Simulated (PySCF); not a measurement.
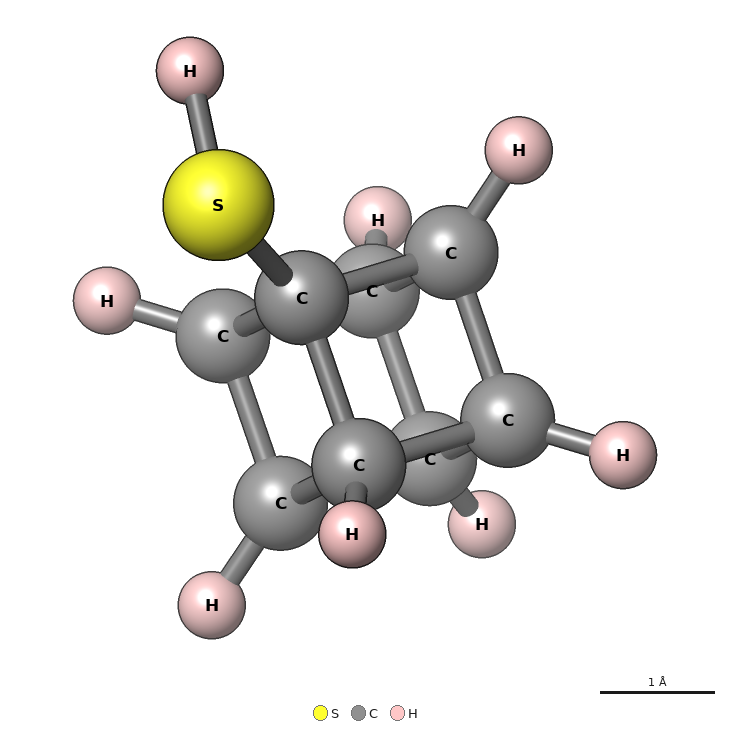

Distant atoms are faded towards the background colour. The computed structure is the end point of a PBE0-D3(BJ)/def2-SVP optimisation. No frequency run is at hand to confirm it as a minimum. Masses are those of the most abundant isotopes; constants are for the rigid equilibrium geometry.

**Classify the rotor and give the rotational constants (GHz).**

An asymmetric top (Cs): A = 3.34, B = 1.29, C = 1.29 GHz. Ray's parameter κ is −1.00, close to the prolate limit.

The PBE0-D3(BJ)/def2-SVP geometry optimisation behind this (17 atoms in its input) took 58 s (wall time) on one thread (processor not recorded).
